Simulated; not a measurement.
# Transmission over the surface Brillouin zone: Pt(110) / three layers of Pd(110) / Pt(110)

Electrons pass Pt(110) / three layers of Pd(110) / Pt(110) along the stacking direction (PBE). Each point is one wave vector in the plane, which is kept on the way through; one spin is counted, at 0.01 eV from the Fermi level. The mesh has 26 × 18 points. All parts share one lattice in the plane, so those that would have another are stretched or squeezed there. The atoms stand where they were built, without relaxation. Spin–orbit coupling is left out.

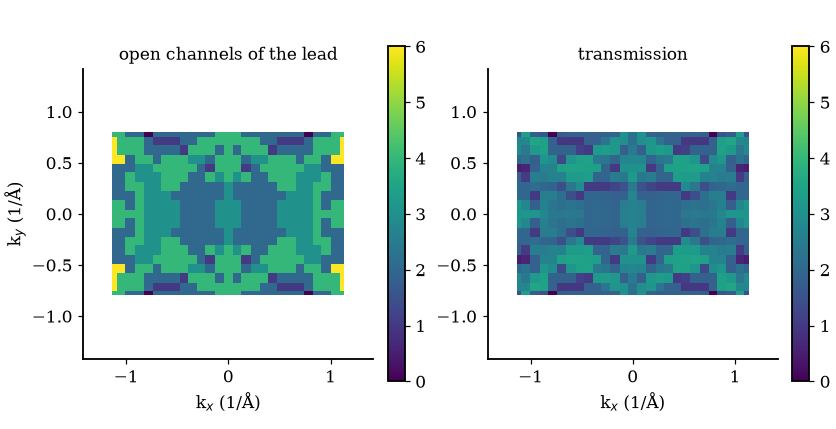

Averaged over the zone the lead offers 2.95 channels a cell and 2.3 pass, 76 %.

Unless a measurement is named, the values are calculated.

Measured cost: 21 min on 4 threads of Arm Neoverse N1, shared host (SCF and transmission, PBE, Pd3Pt13, 16 atoms, k-mesh 13×10×2, cutoff 420 eV).
